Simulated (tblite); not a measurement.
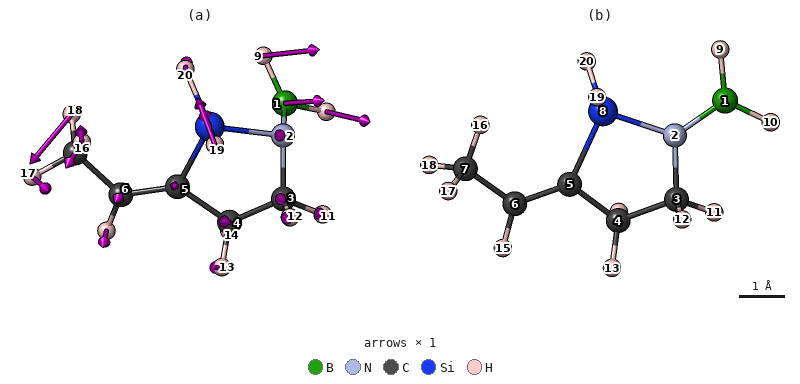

The structure of C$_{5}$H$_{12}$BNSi before (left) and after (right) a relaxation, at one scale. The purple arrows give the displacements, at their true length.

A ball-and-stick model, seen face on.

Level of theory: tblite, GFN2-xTB geometry optimisation, gas phase. 

**What changed between the two?**

The energy falls by 146.6 kJ/mol in 142 geometry steps. The largest moves after the best rigid fit, 1.67 Å, are those of H9 and H10. Largest moves by element: H 1.67 Å, B 1.25 Å, Si 0.81 Å, C 0.55 Å, N 0.40 Å. Among the contacts that change: B1–N2 1.515 → 1.389 Å, C3–C4 1.454 → 1.529 Å, N2–Si8 1.821 → 1.752 Å, C3–H11 1.135 → 1.092 Å. Bond angles that change, for instance: B1–N2–Si8 108.6° → 127.1°, C3–N2–Si8 98.9° → 110.6°, B1–N2–C3 113.0° → 122.3°. Among other motions, torsion angles change about C6–C7 by about 40°, C4–C5 by about 35°, C5–Si8 by about 30°.

The GFN2-xTB geometry optimisation behind this (20 atoms in its input) took 1.9 s of wall time on one thread of Arm Neoverse N1, with a peak memory of 0.18 GiB. The host was shared, so the time is rough.
